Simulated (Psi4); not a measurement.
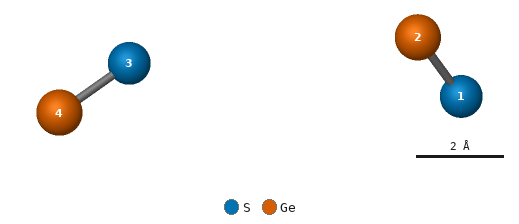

*The structure (ball-and-stick view, seen at a tilt; atoms are numbered from 1 in the order of the input). Sticks mark near contacts.*

Bond lengths as drawn: Ge–S 2.01 Å.

# Ge2S2: interaction calculation (part 1 of 2)

The run: interaction calculation of Ge2S2, SMILES [S+]#[Ge-].[S+]#[Ge-]. Method and program: SVWN-RPA/jun-cc-pVDZ, RKS (Psi4 1.11).

## Input file (ge2s2.inp)
```
memory 1.6 GB

molecule m {
  0 1
  S      0.000000     0.000000    -1.006040
  Ge     0.000000     0.000000     1.006040
  --
  0 1
  S      5.358020     2.556760     4.059920
  Ge     6.607310     4.111810     4.323670
  symmetry c1
  no_reorient
  no_com
}

set reference rks
set df_basis_scf def2-universal-jkfit

result = energy('svwn/jun-cc-pVDZ', bsse_type=['cp', 'nocp'])
```

Machine: 1 thread of Intel Xeon @ 2.80GHz (Skylake/Cascade Lake), 24 GiB of memory available, shared host.

Command:
```bash
psi4 -i ge2s2.inp -o ge2s2.out -n 1
```

## Log
```
Psi4 1.11 release

  //>>>>>>>>>>>>>>>>>>>>>>>>>>>>>>>>>>>//
  //   ManyBody Setup: N-Body Levels 2 //
  //<<<<<<<<<<<<<<<<<<<<<<<<<<<<<<<<<<<//

    Model chemistry "(auto)" (§A):          5
        Number of 1-body computations:      4 (nocp: 2, cp: 2, vmfc_compute: 0)
        Number of 2-body computations:      1 (nocp: 1, cp: 1, vmfc_compute: 0)

    -----------------------------------------------------------------------
                               Psi4 1.11 release

    h
    h
    h

    -----------------------------------------------------------------------

    Memory:     1.5 GiB
    Threads:    1
                ecpint, einsums, f̶o̶r̶t̶e̶, gauxc, gcp, g̶d̶m̶a̶, geometric, g̶p̶u̶_̶d̶f̶c̶c̶,
                i̶n̶t̶e̶g̶r̶a̶t̶o̶r̶x̶x̶, i̶p̶i̶, libefp, m̶d̶i̶, m̶p̶2̶d̶, m̶r̶c̶c̶, ooo,
                o̶p̶e̶n̶f̶e̶r̶m̶i̶o̶n̶p̶s̶i̶4̶, pcmsolver, p̶s̶i̶4̶f̶o̶c̶k̶c̶i̶, p̶s̶i̶x̶a̶s̶,
                p̶y̶e̶i̶n̶s̶u̶m̶s̶, r̶e̶s̶p̶, s̶i̶m̶i̶n̶t̶, s̶n̶s̶m̶p̶2̶,
                v̶2̶r̶d̶m̶_̶c̶a̶s̶s̶c̶f̶

   => Loading Basis Set <=

    Name: JUN-CC-PVDZ
    Role: ORBITAL
    Keyword: BASIS

         ---------------------------------------------------------
                                   SCF
                              RKS Reference
                        1 Threads,   1525 MiB Core
         ---------------------------------------------------------

  ==> Geometry <==

    Molecular point group: c1
    Full point group: C_inf_v

    Geometry (in Bohr), charge = 0, multiplicity = 1:

       Center              X                  Y                   Z               Mass
    ------------   -----------------  -----------------  -----------------  -----------------
         S            0.000000000000     0.000000000000    -1.901140071256    31.972071174400
         GE           0.000000000000     0.000000000000     1.901140071256    73.921177761000

  Running in c1 symmetry.

  Rotational constants: A = ************  B =      0.15729  C =      0.15729 [cm^-1]
  Rotational constants: A = ************  B =   4715.39880  C =   4715.39880 [MHz]
  Nuclear repulsion =  134.656043429207131

  Charge       = 0
  Multiplicity = 1
  Electrons    = 48
  Nalpha       = 24
  Nbeta        = 24

  ==> Algorithm <==

  SCF Algorithm Type is DF.
  DIIS enabled.
  MOM disabled.
  Fractional occupation disabled.
  Guess Type is SAD.
  Energy threshold   = 1.00e-06
  Density threshold  = 1.00e-06
  Integral threshold = 1.00e-12

  ==> Primary Basis <==

  Basis Set: JUN-CC-PVDZ
    Blend: JUN-CC-PVDZ
    Number of shells: 23
    Number of basis functions: 53
    Number of Cartesian functions: 56
    Spherical Harmonics?: true
    Max angular momentum: 2

  ==> DFT Potential <==

   => LibXC <=

    Version 7.1.2

   => Composite Functional: SVWN <=

    Slater exchange
    Vosko, Wilk & Nusair (VWN5_RPA)

    Deriv               =              1
    GGA                 =          FALSE
    Meta                =          FALSE

    Exchange Hybrid     =          FALSE
    MP2 Hybrid          =          FALSE

   => Exchange Functionals <=

    1.0000         XC_LDA_X

   => Correlation Functionals <=

    1.0000   XC_LDA_C_VWN_RPA

   => LibXC Density Thresholds  <==

    XC_LDA_C_VWN_RPA:  1.00E-15
    XC_LDA_X:  1.00E-15

   => Molecular Quadrature <=

    Radial Scheme          =       TREUTLER
    Pruning Scheme         =           NONE
    Nuclear Scheme         =       TREUTLER

    Blocking Scheme        =         OCTREE
    BS radius alpha        =              1
    Pruning alpha          =              1
    Radial Points          =             75
    Spherical Points       =            302
    Total Points           =          44607
    Total Blocks           =            434
    Max Points             =            253
    Max Functions          =             53
    Weights Tolerance      =       1.00E-15

   => Loading Basis Set <=

    Name: DEF2-UNIVERSAL-JKFIT
    Role: JKFIT
    Keyword: DF_BASIS_SCF

  ==> Integral Setup <==

  DFHelper Memory: AOs need 0.010 GiB; user supplied 1.102 GiB.
  SCF_SUBTYPE=INCORE selected. In-core MEM_DF algorithm will be used.
  Using in-core AOs.

  ==> MemDFJK: Density-Fitted J/K Matrices <==

    J tasked:                   Yes
    K tasked:                    No
    wK tasked:                   No
    Memory [MiB]:              1128
    Algorithm:                 Core
    Schwarz Cutoff:           1E-12
    Mask sparsity (%):       0.0000
    Fitting Condition:        1E-10

   => Auxiliary Basis Set <=

  Basis Set: DEF2-UNIVERSAL-JKFIT
    Blend: DEF2-UNIVERSAL-JKFIT
    Number of shells: 98
    Number of basis functions: 394
    Number of Cartesian functions: 526
    Spherical Harmonics?: true
    Max angular momentum: 5

  Cached 100.0% of DFT collocation blocks in 0.016 [GiB].

  Minimum eigenvalue in the overlap matrix is 8.1299729395E-03.
  Reciprocal condition number of the overlap matrix is 1.9529371774E-03.
    Using symmetric orthogonalization.

  ==> Pre-Iterations <==

  SCF Guess: Superposition of Atomic Densities via on-the-fly atomic UHF (no occupation information).

   -------------------------
    Irrep   Nso     Nmo
   -------------------------
     A         53      53
   -------------------------
    Total      53      53
   -------------------------

  ==> Iterations <==

                           Total Energy        Delta E     RMS |[F,P]|

   @DF-RKS iter SAD: -2468.19918107367448   -2.46820e+03   0.00000e+00
   @DF-RKS iter   1: -2470.96259396416008   -2.76341e+00   2.13177e-02 ADIIS/DIIS
   @DF-RKS iter   2: -2470.20693338741830    7.55661e-01   3.31218e-02 ADIIS/DIIS
   @DF-RKS iter   3: -2471.65295269070930   -1.44602e+00   4.36401e-03 ADIIS/DIIS
   @DF-RKS iter   4: -2471.57000459721303    8.29481e-02   7.07207e-03 ADIIS/DIIS
   @DF-RKS iter   5: -2471.68854227277234   -1.18538e-01   6.56235e-04 ADIIS/DIIS
   @DF-RKS iter   6: -2471.68947593120447   -9.33658e-04   5.95841e-05 DIIS
   @DF-RKS iter   7: -2471.68948256241629   -6.63121e-06   2.30794e-05 DIIS
   @DF-RKS iter   8: -2471.68948349326001   -9.30844e-07   9.47419e-06 DIIS
   @DF-RKS iter   9: -2471.68948370542739   -2.12167e-07   4.14965e-07 DIIS
  Energy and wave function converged.

  ==> Post-Iterations <==

   Electrons on quadrature grid:
      Ntotal   =   48.0000033405 ; deviation = 3.340e-06

    Orbital Energies [Eh]
    ---------------------

    Doubly Occupied:

       1A   -396.401394     2A    -87.740778     3A    -49.173841
       4A    -43.846132     5A    -43.846132     6A    -43.843447
       7A     -7.660010     8A     -6.012616     9A     -5.712597
      10A     -5.712367    11A     -5.712367    12A     -4.247983
      13A     -4.247983    14A     -4.241167    15A     -1.167193
      16A     -1.167187    17A     -1.164814    18A     -1.162732
      19A     -1.162732    20A     -0.669055    21A     -0.444669
      22A     -0.279841    23A     -0.279841    24A     -0.276729

    Virtual:

      25A     -0.139419    26A     -0.139419    27A     -0.023001
      28A     -0.009641    29A      0.021224    30A      0.021224
      31A      0.046360    32A      0.063784    33A      0.075342
      34A      0.075342    35A      0.131707    36A      0.285405
      37A      0.285405    38A      0.301320    39A      0.306664
      40A      0.306665    41A      0.334478    42A      0.334478
      43A      0.353958    44A      0.490413    45A      0.553632
      46A      0.553635    47A      0.573695    48A      0.573695
      49A      0.684135    50A      0.738551    51A      0.738551
      52A      0.779939    53A      1.097246

    Final Occupation by Irrep:
              A
    DOCC [    24 ]
    NA   [    24 ]
    NB   [    24 ]

  @DF-RKS Final Energy: -2471.68948370542739

   => Energetics <=

    Nuclear Repulsion Energy =            134.6560434292071307
    One-Electron Energy =               -3711.6777938198065385
    Two-Electron Energy =                1206.4335015544520502
    DFT Exchange-Correlation Energy =    -101.1012348692804466
    Empirical Dispersion Energy =           0.0000000000000000
    VV10 Nonlocal Energy =                  0.0000000000000000
    Total Energy =                      -2471.6894837054273921

Computation Completed

Properties will be evaluated at   0.000000,   0.000000,   0.000000 [a0]

Properties computed using the SCF density matrix

 Multipole Moments:

 ------------------------------------------------------------------------------------
     Multipole            Electronic (a.u.)      Nuclear  (a.u.)        Total (a.u.)
 ------------------------------------------------------------------------------------

 L = 1.  Multiply by 2.5417464519 to convert [e a0] to [Debye]
 Dipole X            :          0.0000000            0.0000000            0.0000000
 Dipole Y            :          0.0000000            0.0000000            0.0000000
 Dipole Z            :        -29.6439344           30.4182411            0.7743067
 Magnitude           :                                                    0.7743067

 ------------------------------------------------------------------------------------

	total time  =          2 seconds =       0.03 minutes

    Psi4 run time: 0:00:02.09

    -----------------------------------------------------------------------
                               Psi4 1.11 release

    h
    h
    h

    -----------------------------------------------------------------------

    Memory:     1.5 GiB
    Threads:    1
                ecpint, einsums, f̶o̶r̶t̶e̶, gauxc, gcp, g̶d̶m̶a̶, geometric, g̶p̶u̶_̶d̶f̶c̶c̶,
                i̶n̶t̶e̶g̶r̶a̶t̶o̶r̶x̶x̶, i̶p̶i̶, libefp, m̶d̶i̶, m̶p̶2̶d̶, m̶r̶c̶c̶, ooo,
                o̶p̶e̶n̶f̶e̶r̶m̶i̶o̶n̶p̶s̶i̶4̶, pcmsolver, p̶s̶i̶4̶f̶o̶c̶k̶c̶i̶, p̶s̶i̶x̶a̶s̶,
                p̶y̶e̶i̶n̶s̶u̶m̶s̶, r̶e̶s̶p̶, s̶i̶m̶i̶n̶t̶, s̶n̶s̶m̶p̶2̶,
                v̶2̶r̶d̶m̶_̶c̶a̶s̶s̶c̶f̶

  ==> Geometry <==

    Molecular point group: c1
    Full point group: C1

    Geometry (in Bohr), charge = 0, multiplicity = 1:

       Center              X                  Y                   Z               Mass
    ------------   -----------------  -----------------  -----------------  -----------------
         S           10.125190374726     4.831576168526     7.672136891269    31.972071174400
         GE          12.486006325999     7.770194779919     8.170552156858    73.921177761000

  Running in c1 symmetry.

  Rotational constants: A =      0.74633  B =      0.00225  C =      0.00224 [cm^-1]
  Rotational constants: A =  22374.47230  B =     67.47299  C =     67.27013 [MHz]
  Nuclear repulsion =  134.655974534078894

  Charge       = 0
  Multiplicity = 1
  Electrons    = 48
  Nalpha       = 24
  Nbeta        = 24

   => Molecular Quadrature <=

    Radial Scheme          =       TREUTLER
    Pruning Scheme         =           NONE
    Nuclear Scheme         =       TREUTLER

    Blocking Scheme        =         OCTREE
    BS radius alpha        =              1
    Pruning alpha          =              1
    Radial Points          =             75
    Spherical Points       =            302
    Total Points           =          44607
    Total Blocks           =            426
    Max Points             =            256
    Max Functions          =             53
    Weights Tolerance      =       1.00E-15

   => Auxiliary Basis Set <=

  Basis Set: DEF2-UNIVERSAL-JKFIT
    Blend: DEF2-UNIVERSAL-JKFIT
    Number of shells: 98
    Number of basis functions: 394
    Number of Cartesian functions: 526
    Spherical Harmonics?: true
    Max angular momentum: 5

  Cached 100.0% of DFT collocation blocks in 0.016 [GiB].

  Minimum eigenvalue in the overlap matrix is 8.1299843034E-03.
  Reciprocal condition number of the overlap matrix is 1.9529401487E-03.
    Using symmetric orthogonalization.

  ==> Iterations <==

                           Total Energy        Delta E     RMS |[F,P]|

   @DF-RKS iter SAD: -2468.19917971584755   -2.46820e+03   0.00000e+00
   @DF-RKS iter   1: -2470.96259407404114   -2.76341e+00   2.13177e-02 ADIIS/DIIS
   @DF-RKS iter   2: -2470.20693384605329    7.55660e-01   3.31218e-02 ADIIS/DIIS
   @DF-RKS iter   3: -2471.65295248001621   -1.44602e+00   4.36402e-03 ADIIS/DIIS
   @DF-RKS iter   4: -2471.57000405599456    8.29484e-02   7.07208e-03 ADIIS/DIIS
   @DF-RKS iter   5: -2471.68854228202599   -1.18538e-01   6.56238e-04 ADIIS/DIIS
   @DF-RKS iter   6: -2471.68947594875317   -9.33667e-04   5.95845e-05 DIIS
   @DF-RKS iter   7: -2471.68948258008368   -6.63133e-06   2.30795e-05 DIIS
   @DF-RKS iter   8: -2471.68948351093013   -9.30846e-07   9.47427e-06 DIIS
   @DF-RKS iter   9: -2471.68948372309887   -2.12169e-07   4.14970e-07 DIIS
  Energy and wave function converged.

  ==> Post-Iterations <==

   Electrons on quadrature grid:
      Ntotal   =   48.0000033405 ; deviation = 3.340e-06

    Final Occupation by Irrep:
              A
    DOCC [    24 ]
    NA   [    24 ]
    NB   [    24 ]

  @DF-RKS Final Energy: -2471.68948372309887

   => Energetics <=

    Nuclear Repulsion Energy =            134.6559745340788936
    One-Electron Energy =               -3711.6776549528080977
    Two-Electron Energy =                1206.4334311112313571
    DFT Exchange-Correlation Energy =    -101.1012344156009988
    Empirical Dispersion Energy =           0.0000000000000000
    VV10 Nonlocal Energy =                  0.0000000000000000
    Total Energy =                      -2471.6894837230988742

Computation Completed

Properties will be evaluated at   0.000000,   0.000000,   0.000000 [a0]

Properties computed using the SCF density matrix

 Multipole Moments:

 ------------------------------------------------------------------------------------
     Multipole            Electronic (a.u.)      Nuclear  (a.u.)        Total (a.u.)
 ------------------------------------------------------------------------------------

 L = 1.  Multiply by 2.5417464519 to convert [e a0] to [Debye]
 Dipole X            :       -561.0744845          561.5552484            0.4807639
 Dipole Y            :       -325.3530222          325.9514517            0.5984294
 Dipole Z            :       -384.1103604          384.2118593            0.1014988
 Magnitude           :                                                    0.7743085

 ------------------------------------------------------------------------------------

	total time  =          2 seconds =       0.03 minutes

    Psi4 run time: 0:00:01.73

    -----------------------------------------------------------------------
                               Psi4 1.11 release

    h
    h
    h

    -----------------------------------------------------------------------
```

Timing: the Psi4 run behind this (4 atoms in its input) needed 21 s of wall time on one thread of Intel Xeon at 2.8 GHz (Skylake/Cascade Lake). The machine was shared with other jobs, which can slow a run.
